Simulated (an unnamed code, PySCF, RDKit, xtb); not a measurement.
# GeSiH3ClO2: a search for the lowest isomer, part 3 of 3

Only the formula GeSiH3ClO2 is given. Aim: find the structure of lowest free energy at 298.15 K, then its properties.

xtb, the unnamed code and PySCF; isolated molecules.

## (15) Frequencies after a tight-binding relaxation (GFN2-xTB)

Input file start.xyz:

```xyz
8
c205b
Cl     2.409575     1.048230    -0.916468
Ge     0.971319     0.621676     0.791928
O      0.081511    -0.738405     0.085790
O      0.169781    -0.591409    -2.658785
Si     0.030054    -1.607109    -1.360512
H      0.954874    -0.023350    -2.642356
H     -1.296692    -2.254183    -1.462154
H      1.126420    -2.611539    -1.290137
```

Run with:

```
$ xtb start.xyz --gfn 2 --ohess tight
```

The log of the run, cut to the lines that bear on the results:

```text
[...]
         ::                     SUMMARY                     ::
         :::::::::::::::::::::::::::::::::::::::::::::::::::::
         :: total energy             -18.104643818869 Eh    ::
         :: gradient norm              0.000293833541 Eh/a0 ::
         :: HOMO-LUMO gap              4.213674294119 eV    ::
         ::.................................................::
         :: SCC energy               -18.173717579215 Eh    ::
         :: -> isotropic ES            0.045942396650 Eh    ::
         :: -> anisotropic ES         -0.000299185365 Eh    ::
         :: -> anisotropic XC         -0.003645968680 Eh    ::
         :: -> dispersion             -0.006408173871 Eh    ::
         :: repulsion energy           0.069073760346 Eh    ::
         :: add. restraining           0.000000000000 Eh    ::
         :: total charge               0.000000000000 e     ::
         :::::::::::::::::::::::::::::::::::::::::::::::::::::
[...]
          | TOTAL ENERGY              -18.104643818883 Eh   |
          | TOTAL ENTHALPY            -18.061041463050 Eh   |
          | TOTAL FREE ENERGY         -18.104850772016 Eh   |
          | GRADIENT NORM               0.000293414065 Eh/α |
[...]
```

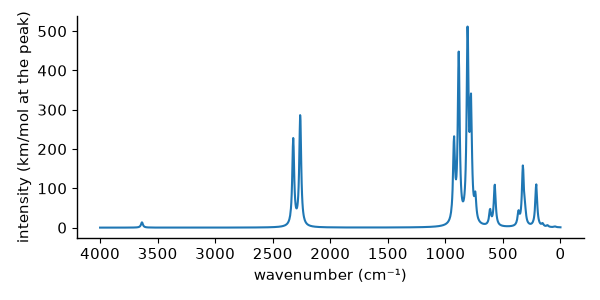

Harmonic infrared spectrum, unscaled, lines broadened by 10 cm⁻¹.

## (16) Electronic excitations (TD-PBE0/def2-SVPD)

An in-house driver calls PySCF's response routines at TD-PBE0/def2-SVPD; it has no typed input.

The log of the run:

```text
coarse grid: 37920 points
cycle   1  E = -2977.6094427252  dE = -2.680e-01  |g| = 1.040e+00  |ddm| = 3.613e+00
cycle   2  E = -2976.8280780967  dE =  7.814e-01  |g| = 2.162e+00  |ddm| = 3.027e+00
cycle   3  E = -2977.7952273137  dE = -9.671e-01  |g| = 3.302e-01  |ddm| = 2.163e+00
cycle   4  E = -2977.8178620618  dE = -2.263e-02  |g| = 1.285e-01  |ddm| = 5.203e-01
cycle   5  E = -2977.8210402344  dE = -3.178e-03  |g| = 3.317e-02  |ddm| = 1.463e-01
cycle   6  E = -2977.8212828461  dE = -2.426e-04  |g| = 7.375e-03  |ddm| = 4.746e-02
cycle   7  E = -2977.8212957911  dE = -1.295e-05  |g| = 2.671e-03  |ddm| = 1.318e-02
cycle   8  E = -2977.8212977031  dE = -1.912e-06  |g| = 3.117e-04  |ddm| = 3.837e-03
final grid: 75248 points
cycle   9  E = -2977.8212271342  dE = -6.636e-08  |g| = 3.036e-04  |ddm| = 4.113e-03
cycle  10  E = -2977.8212271029  dE =  3.127e-08  |g| = 5.136e-04  |ddm| = 9.086e-04
cycle  11  E = -2977.8212271536  dE = -5.070e-08  |g| = 7.123e-05  |ddm| = 5.229e-04
cycle  12  E = -2977.8212271548  dE = -1.170e-09  |g| = 1.626e-05  |ddm| = 9.843e-05
cycle  13  E = -2977.8212271548  dE = -7.185e-11  |g| = 5.577e-06  |ddm| = 2.043e-05
converged SCF energy = -2977.8212271548

Static polarisability (au): isotropic 77.293, principal 62.445 82.614 86.819

Singlet excitations
state   eV       nm        f      main configurations
  1   4.5348    273.4   0.03125   H->L 0.98
  2   4.8343    256.5   0.00719   H-1->L 0.76, H-2->L 0.21
  3   5.2660    235.4   0.01687   H-2->L 0.77, H-1->L 0.21
  4   5.5425    223.7   0.01171   H-3->L 0.93
  5   5.8710    211.2   0.02599   H-4->L 0.86
  6   6.1163    202.7   0.00712   H-5->L 0.86, H-4->L 0.09
  7   6.9530    178.3   0.15141   H->L+1 0.57, H-2->L+1 0.15, H-1->L+1 0.12
  8   7.0839    175.0   0.05692   H-1->L+1 0.41, H-6->L 0.30, H->L+1 0.17

Triplet excitations (Tamm-Dancoff, eV): 3.2038 4.6279 4.9103
```

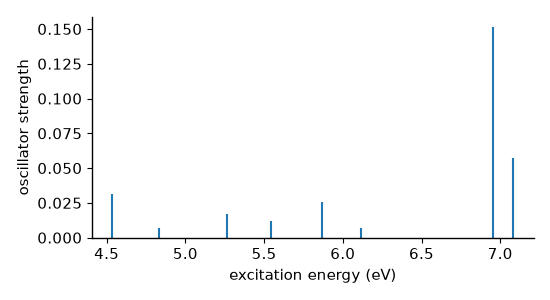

Vertical excitations as sticks.

The roots found:

```csv
excited state,energy (eV),strength
1,4.535,0.0312
2,4.834,0.0072
3,5.266,0.0169
4,5.543,0.0117
5,5.871,0.0260
6,6.116,0.0071
7,6.953,0.1514
8,7.084,0.0569
```

## (17) NMR shieldings (GIAO PBE0/pcSseg-1)

An in-house driver calls PySCF's response routines at GIAO PBE0/pcSseg-1; it has no typed input.

The log of the run:

```text
coarse grid: 37920 points
cycle   1  E = -2977.8952820003  dE = -2.931e-01  |g| = 1.340e+00  |ddm| = 2.729e+00
cycle   2  E = -2977.0042886392  dE =  8.910e-01  |g| = 2.432e+00  |ddm| = 2.372e+00
cycle   3  E = -2978.0970390749  dE = -1.093e+00  |g| = 4.931e-01  |ddm| = 1.837e+00
cycle   4  E = -2978.1429200823  dE = -4.588e-02  |g| = 1.628e-01  |ddm| = 4.396e-01
cycle   5  E = -2978.1473897371  dE = -4.470e-03  |g| = 4.868e-02  |ddm| = 1.605e-01
cycle   6  E = -2978.1478047714  dE = -4.150e-04  |g| = 1.189e-02  |ddm| = 3.901e-02
cycle   7  E = -2978.1478260753  dE = -2.130e-05  |g| = 4.035e-03  |ddm| = 1.283e-02
cycle   8  E = -2978.1478297074  dE = -3.632e-06  |g| = 4.190e-04  |ddm| = 4.004e-03
final grid: 75248 points
cycle   9  E = -2978.1477965144  dE = -5.888e-08  |g| = 3.892e-04  |ddm| = 1.168e-03
cycle  10  E = -2978.1477965021  dE =  1.233e-08  |g| = 4.316e-04  |ddm| = 7.479e-04
cycle  11  E = -2978.1477965444  dE = -4.232e-08  |g| = 7.006e-05  |ddm| = 4.492e-04
cycle  12  E = -2978.1477965452  dE = -7.858e-10  |g| = 1.118e-05  |ddm| = 5.509e-05
converged SCF energy = -2978.1477965452

GIAO shielding tensors (ppm)
atom      isotropic    diamagn.    paramagn.     s11        s22        s33       span
  0 Cl     501.856    1149.957    -648.101    -29.628    639.633    895.563    925.192
  1 Ge    1102.979    2754.105   -1651.126    593.995   1221.265   1493.676    899.681
  2 O       32.834     405.190    -372.356   -184.752     99.925    183.327    368.079
  3 O      257.784     390.181    -132.397    204.411    249.999    318.941    114.530
  4 Si     376.927     878.326    -501.400    357.053    372.321    401.407     44.355
  5 H       27.903      31.524      -3.620     18.027     25.746     39.937     21.910
  6 H       26.428      28.180      -1.752     22.841     24.149     32.294      9.454
  7 H       25.909      27.910      -2.001     22.862     23.995     30.871      8.008
```

Isotropic shieldings, averaged over atoms that the bond graph makes equivalent (absolute, not shifts):

```csv
atoms,shielding (ppm)
Cl1,501.9
Ge2,1103.0
O3,32.8
O4,257.8
Si5,376.9
H6,27.90
"H7, H8",26.17
```

## (18) The cation at the same geometry (PBE0/def2-TZVPD)

Input file input.yaml:

```yaml
basis:
  gaussian: {orbitals: def2-TZVPD}
crystal:
  periodic: [false, false, false]
  atoms:
    - {symbol: Cl, position_ang: [2.409575, 1.048230, -0.916468]}
    - {symbol: Ge, position_ang: [0.971319, 0.621676, 0.791928]}
    - {symbol: O, position_ang: [0.081511, -0.738405, 0.085790]}
    - {symbol: O, position_ang: [0.169781, -0.591409, -2.658785]}
    - {symbol: Si, position_ang: [0.030054, -1.607109, -1.360512]}
    - {symbol: H, position_ang: [0.954874, -0.023350, -2.642356]}
    - {symbol: H, position_ang: [-1.296692, -2.254183, -1.462154]}
    - {symbol: H, position_ang: [1.126420, -2.611539, -1.290137]}
total_charge: 1
magnetization: {spin_polarized: true, initial_magnetization: 1}
hamiltonian: {xc: pbe0}
```

Run with:

```
$ dft run input.yaml --threads 2 --pin off --max-ram 4350MiB --events-out events.jsonl --progress --plain --runs-dir runs
```

The log of the run, cut to the lines that bear on the results:

```text
Warning: RAYON_NUM_THREADS=2 ignored (pool sized by the plan → 2); use --threads N
Functional definition: PBE0
  name "PBE0"
[...]
1551 factors; their error is unknown
[...]
mean field -81039.17960075 eV, -2978.1349199988 hartree, gradient 1.1e-5 eV, S^2 0.758241; 7 other end points of the search recorded, 0 dependent functions left out
reference -81039.17965137 eV, -2978.1349218590 hartree; 41, 40 occupied and 209, 210 virtual orbitals, 1551 factors
Total energy: -81039.17965137 eV, -2978.1349218590 hartree
```

Run time: 55 s. Hardware: 2 threads of Intel Xeon 6975P-C (Granite Rapids), shared host; peak memory 1.7 GiB.

Difference from the parent: 10.35 eV.

## (19) The anion at the same geometry (PBE0/def2-TZVPD)

Edit input.yaml of step 18 so:

```diff
@@ -1,3 +1 @@
-basis:
-  gaussian: {orbitals: def2-TZVPD}
 crystal:
@@ -13,4 +11,12 @@
     - {symbol: H, position_ang: [1.126420, -2.611539, -1.290137]}
-total_charge: 1
-magnetization: {spin_polarized: true, initial_magnetization: 1}
-hamiltonian: {xc: pbe0}
+basis:
+  gaussian:
+    orbitals: def2-TZVPD
+total_charge: -1
+magnetization:
+  spin_polarized: true
+  initial_magnetization: 1
+hamiltonian:
+  xc: {name: PBE0}
+scf:
+  lower_state_search: "off"
```

Run with:

```
$ dft run input.yaml --threads 2 --pin off --max-ram 4350MiB --events-out events.jsonl --progress --plain --runs-dir runs
```

The log of the run, cut to the lines that bear on the results:

```text
Warning: RAYON_NUM_THREADS=2 ignored (pool sized by the plan → 2); use --threads N
Functional definition: PBE0
  name "PBE0"
[...]
1551 factors; their error is unknown
[...]
mean field -81050.52102661 eV, -2978.5517097115 hartree, gradient 3.6e-6 eV, S^2 0.755546; 0 other end points of the search recorded, 0 dependent functions left out
reference -81050.52107018 eV, -2978.5517113128 hartree; 42, 41 occupied and 208, 209 virtual orbitals, 1551 factors
Total energy: -81050.52107018 eV, -2978.5517113128 hartree
Checks for a lower state left out: stability, starts, cluster_reference, orbital_swaps, neighbouring_geometries, increment
```

Run time: 10 s. Hardware: 2 threads of Intel Xeon 6975P-C (Granite Rapids), shared host; peak memory 1.1 GiB.

Parent less the species with the added electron: 0.99 eV.

## (20) The triplet at the same geometry (PBE0/def2-TZVPD)

Edit input.yaml of step 19 so:

```diff
@@ -12,11 +12,4 @@
 basis:
-  gaussian:
-    orbitals: def2-TZVPD
-total_charge: -1
-magnetization:
-  spin_polarized: true
-  initial_magnetization: 1
-hamiltonian:
-  xc: {name: PBE0}
-scf:
-  lower_state_search: "off"
+  gaussian: {orbitals: def2-TZVPD}
+magnetization: {spin_polarized: true, initial_magnetization: 2}
+hamiltonian: {xc: pbe0}
```

Run with:

```
$ dft run input.yaml --threads 2 --pin off --max-ram 4350MiB --events-out events.jsonl --progress --plain --runs-dir runs
```

The log of the run, cut to the lines that bear on the results:

```text
Warning: RAYON_NUM_THREADS=2 ignored (pool sized by the plan → 2); use --threads N
Functional definition: PBE0
  name "PBE0"
[...]
1551 factors; their error is unknown
[...]
mean field -81046.31622751 eV, -2978.3971861947 hartree, gradient 8.5e-5 eV, S^2 2.004639; 0 other end points of the search recorded, 0 dependent functions left out
reference -81046.31627568 eV, -2978.3971879652 hartree; 42, 40 occupied and 208, 210 virtual orbitals, 1551 factors
Total energy: -81046.31627568 eV, -2978.3971879652 hartree
```

It took 14 s on 2 threads of Intel Xeon 6975P-C (Granite Rapids), shared host; peak memory 1.2 GiB.

It lies 3.21 eV above the singlet.

## (21) Results

This closing draws on all 3 parts.

```
                                                        quantity                                                                                 value
                                          lowest structure found                                                       O[SiH2][O][Ge][Cl], singlet, C1
                                                   next finalist                                [OH][Ge][O][SiH2]Cl, singlet, 7.8 kcal/mol higher in G
                       share at equilibrium, among the finalists                                                                               100.0 %
                                                          funnel  170 starts, 150 minima at GFN2-xTB, 8 screening runs, 4 rescued, 5 relaxed, 3 ranked
harmonic wavenumbers, lowest and highest (B3LYP-D3(BJ)/def2-SVP)                                                                      57 and 3793 cm⁻¹
                             rotational constants, same geometry                                                        0.09409, 0.04726, 0.03318 cm⁻¹
                                 dipole moment (PBE0/def2-TZVPD)                                                                                2.26 D
                                   HOMO energy (PBE0/def2-TZVPD)                                                                              -8.38 eV
                                   LUMO energy (PBE0/def2-TZVPD)                                                                              -2.78 eV
                                 HOMO–LUMO gap (PBE0/def2-TZVPD)                                                                               5.59 eV
                           lowest excitation (TD-PBE0/def2-SVPD)                                                                   4.53 eV (f = 0.031)
                    strongest of the states computed, same level                                                                   6.95 eV (f = 0.151)
             lowest triplet excitation, same level, Tamm-Dancoff                                                                               3.20 eV
                                      vertical ionisation energy                                                                              10.35 eV
                                      vertical electron affinity                                                                               0.99 eV
                                   vertical triplet less singlet                                                                              +3.21 eV
```

What this shows: The search ends on `O[SiH2][O][Ge][Cl]`. Among the finalists first place is clear (7.8 kcal/mol); structures outside the list aren't covered. GFN2-xTB, HF/STO-3G, r2SCAN-D4/def2-SVP, B3LYP-D3(BJ)/def2-SVP, HF/def2-SVP and MP2/def2-SVP already put its bonding pattern lowest among the structures in one piece. 6 minima inside the window were never screened. The search is not exhaustive (a finite list of starts, one conformer a finalist), so a lower isomer can't be ruled out. Patterns outside the rules of the enumeration were met only by chance. The lowest isomer need not be the one that is made and kept in a bottle, which depends on barriers.
